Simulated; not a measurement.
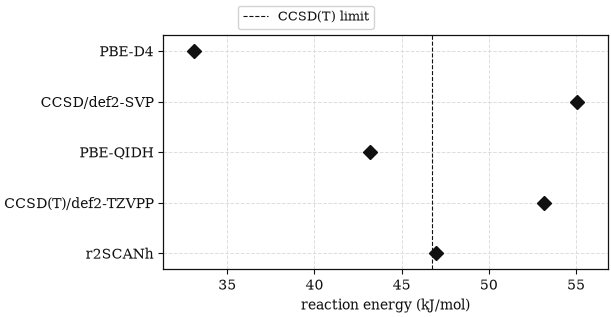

Electronic reaction energy of CH₇FOSi₂ (C[SiH2]O[SiH2]F) + H₂Te ([TeH2]) → CH₆SiTe (C[SiH2][TeH]) + SiH₃OF (O[SiH2]F) (SMILES in brackets) at several levels (functionals in def2-TZVPP unless a basis is named), isolated molecules at PBE0-D4 triple-zeta geometries, minima by their frequencies, no zero-point or thermal terms. The line is frozen-core CCSD(T) at the basis limit (MP2 extrapolated from triple and quadruple zeta, plus CCSD(T) less MP2 in a smaller set). PBE-QIDH holds a correlation term that converges slowly with the basis, so part of the distance to the limit is basis error. No dispersion term is added to PBE-QIDH and r2SCANh. The distance of CCSD/def2-SVP and CCSD(T)/def2-TZVPP to the limit includes basis error. Core potentials past Kr. The limit lies 6.4 kJ/mol from CCSD(T)/def2-TZVPP, so the line itself is uncertain by a part of that.

**What range do the values span, the line included?**

From 33.1 kJ/mol (PBE-D4) to 55.0 kJ/mol (CCSD/def2-SVP).

**Which level comes closest to the line (CCSD(T) limit), and which misses most?**

Closest r2SCANh (47.0 kJ/mol), against 46.7 kJ/mol; farthest PBE-D4 (33.1 kJ/mol).

Note: outer-core shells are correlated without core-valence functions, which makes the correlated values less sure; spin-orbit coupling is left out, and with Te it can shift these values; one conformer of each flexible molecule.
